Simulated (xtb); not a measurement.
# C2H6OSn (SMILES C=C[O][SnH3]) at 3 levels

Wanted: a comparison of 3 runs (GFN-FF, GFN0-xTB, GFN1-xTB) of C2H6OSn. 

The results are computed with xtb 6.7.1.

3 further runs of the same task are left out: 3 set aside as unsound or not needed.

### Step 1. The structure to begin with

The species is C2H6OSn (10 atoms), meant as a singlet with charge 0. SMILES: `C=C[O][SnH3]`. The shape was relaxed beforehand at GFN2-xTB. This is one conformer, not always the lowest.

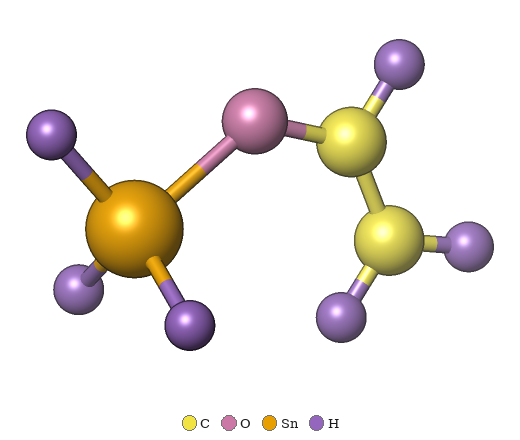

Viewed from a chosen angle; carbon yellow, oxygen pink, tin amber, hydrogen purple.

### Step 2. Energy and gradient at GFN-FF (run 1)

input.inp reads:

```
$chrg 0
$spin 0
$end
```

struc.tmol reads:

```
$coord
      2.534689650961      2.030094981163     -0.240033012350  c
      0.345536421888      2.371851950802      0.907937813838  c
     -1.591848595601      0.753358216843      1.067600774107  o
     -1.892390638461     -2.714591578025     -0.332194955448  sn
      3.957672320065      3.473694562287     -0.240429854836  h
      2.955739528788      0.285556514692     -1.213374247361  h
     -0.084980983824      4.120037588693      1.887741912195  h
      0.361258943245     -4.539613480144      0.918803739054  h
     -4.766569587711     -3.290088772018      0.729566564934  h
     -1.661900743041     -2.587053961874     -3.480100733850  h
$end
```

On the command line:

```sh
xtb struc.tmol --grad --gfnff --input input.inp > run.log 2> xtb.err
```

The log of the run:

```text
* xtb version 6.7.1
[...]
         ::                     SUMMARY                     ::
         :::::::::::::::::::::::::::::::::::::::::::::::::::::
         :: total energy              -1.284660766976 Eh    ::
         :: gradient norm              0.086801259623 Eh/a0 ::
         ::.................................................::
         :: bond energy               -1.294055079207 Eh    ::
         :: angle energy               0.006264420808 Eh    ::
         :: torsion energy             0.000000363465 Eh    ::
         :: repulsion energy           0.071339982947 Eh    ::
         :: electrostat energy        -0.063913605447 Eh    ::
         :: dispersion energy         -0.004048720680 Eh    ::
         :: HB energy                  0.000000000000 Eh    ::
         :: XB energy                  0.000000000000 Eh    ::
         :: bonded atm energy         -0.000248128863 Eh    ::
         :: external energy            0.000000000000 Eh    ::
         :: add. restraining           0.000000000000 Eh    ::
         :: total charge              -0.000000000000 e     ::
[...]
molecular dipole:
                 x           y           z       tot (Debye)
 q only:        0.317      -0.499      -0.364       1.765
           -------------------------------------------------
          | TOTAL ENERGY               -1.284660766976 Eh   |
          | GRADIENT NORM               0.086801259623 Eh/α |
           -------------------------------------------------
########################################################################
[WARNING] Runtime exception occurred
-1- gfnff_setup: Could not read topology file.
########################################################################
[...]
```

Standard error:

```text
normal termination of xtb
```

It took 0.025 s on 1 thread of AMD EPYC 9R45 (Zen 5), shared host.

### Step 3. Energy and forces at GFN0-xTB (run 2)

.CHRG reads:

```
0
```

.UHF reads:

```
0
```

mol.xyz reads:

```xyz
10
start
C      1.34130     1.07428    -0.12702
C      0.18285     1.25513     0.48046
O     -0.84237     0.39866     0.56495
Sn    -1.00141    -1.43650    -0.17579
H      2.09431     1.83820    -0.12723
H      1.56411     0.15111    -0.64209
H     -0.04497     2.18023     0.99895
H      0.19117    -2.40226     0.48621
H     -2.52236    -1.74104     0.38607
H     -0.87944    -1.36901    -1.84159
```

On the command line:

```sh
xtb mol.xyz --grad --gfn0 > out.txt
```

The log of the run:

```text
* xtb version 6.7.1
[...]
          :  # basis functions                  34          :
[...]
          :  # electrons                        24          :
[...]
 Zeroth order Hamiltonian       ...        0 min,  0.000 sec ( 15.849%)
[...]
         ::                     SUMMARY                     ::
         :::::::::::::::::::::::::::::::::::::::::::::::::::::
         :: total energy             -13.208349167296 Eh    ::
         :: gradient norm              0.029164593109 Eh/a0 ::
         :: HOMO-LUMO gap              4.739026198103 eV    ::
         ::.................................................::
         :: H0 energy                -13.293065990299 Eh    ::
         :: repulsion energy           0.146695459929 Eh    ::
         :: electrostat energy        -0.047566356351 Eh    ::
         :: -> Gsolv                   0.000000000000 Eh    ::
         ::    -> Gsasa                0.000000000000 Eh    ::
         ::    -> Gshift               0.000000000000 Eh    ::
         :: dispersion energy         -0.002305638762 Eh    ::
         :: short-range corr.         -0.012106641813 Eh    ::
         :: add. restraining           0.000000000000 Eh    ::
         :: total charge               0.000000000000 e     ::
         :::::::::::::::::::::::::::::::::::::::::::::::::::::
[...]
        12        2.0000           -0.4039206             -10.9912 (HOMO)
        13                         -0.2297645              -6.2522 (LUMO)
[...]
          | TOTAL ENERGY              -13.208349167296 Eh   |
          | GRADIENT NORM               0.029164593109 Eh/α |
          | HOMO-LUMO GAP               4.739026198103 eV   |
           -------------------------------------------------
[...]
```

Standard error:

```text
normal termination of xtb
```

Wall time 0.03 s (1 thread of AMD EPYC 9R45 (Zen 5), shared host).

### Step 4. Energy and gradient at GFN1-xTB (run 3)

input.inp is that of step 2.

mol.xyz, as its differences from that of step 3:

```diff
@@ -1,3 +1,3 @@
 10
-start
+
 C      1.34130     1.07428    -0.12702
```

On the command line:

```sh
xtb mol.xyz -I input.inp --json --grad --gfn 1 | tee out.txt
```

The log of the run:

```text
* xtb version 6.7.1
[...]
          :  # basis functions                  34          :
[...]
          :  # electrons                        24          :
[...]
          :  Hamiltonian                  GFN1-xTB          :
[...]
          :  net charge                          0          :
          :  unpaired electrons                  0          :
[...]
   *** convergence criteria satisfied after 9 iterations ***
[...]
         ::                     SUMMARY                     ::
         :::::::::::::::::::::::::::::::::::::::::::::::::::::
         :: total energy             -14.614798540680 Eh    ::
         :: gradient norm              0.025669751724 Eh/a0 ::
         :: HOMO-LUMO gap              5.318178834617 eV    ::
         ::.................................................::
         :: SCC energy               -14.747027462075 Eh    ::
         :: -> electrostatic           0.040485230645 Eh    ::
         :: repulsion energy           0.135207984378 Eh    ::
         :: dispersion energy         -0.002979062983 Eh    ::
         :: halogen bond corr.         0.000000000000 Eh    ::
         :: add. restraining           0.000000000000 Eh    ::
         :: total charge               0.000000000000 e     ::
         :::::::::::::::::::::::::::::::::::::::::::::::::::::
[...]
        12        2.0000           -0.4005771             -10.9003 (HOMO)
        13                         -0.2051376              -5.5821 (LUMO)
[...]
          | TOTAL ENERGY              -14.614798540680 Eh   |
          | GRADIENT NORM               0.025669751724 Eh/α |
          | HOMO-LUMO GAP               5.318178834617 eV   |
           -------------------------------------------------
[...]
```

Standard error:

```text
normal termination of xtb
```

Wall time 0.035 s (1 thread of AMD EPYC 9R45 (Zen 5), shared host).

### Step 5. Overview of the runs

```csv
run,level,energy (Eh),dipole moment (D),dispersion energy (kJ/mol),largest force (eV/Å),wall time
1,GFN-FF,-1.284661,1.76,-10.63,3.408,0.025 s
2,GFN0-xTB,-13.208349,2.10,-6.05,0.969,0.03 s
3,GFN1-xTB,-14.614799,2.58,-7.82,0.692,0.035 s
```

### Step 6. Results

| quantity | value |
| --- | --- |
| run 3: total energy | -14.61480 Eh |
| run 3: dipole moment | 2.58 D |
| run 3: HOMO energy | -10.90 eV |
| run 3: LUMO energy | -5.58 eV |
| run 3: HOMO–LUMO gap | 5.32 eV |
| run 3: dispersion energy | -7.82 kJ/mol |
| run 3: largest force on an atom | 0.692 eV/Å |

The dipole moment (its size) runs from 1.76 D (GFN-FF) to 2.58 D (GFN1-xTB). Force-field and semi-empirical energies have zeros of their own, so their totals don't compare. All runs together took 0.09 s, the longest 0.035 s.
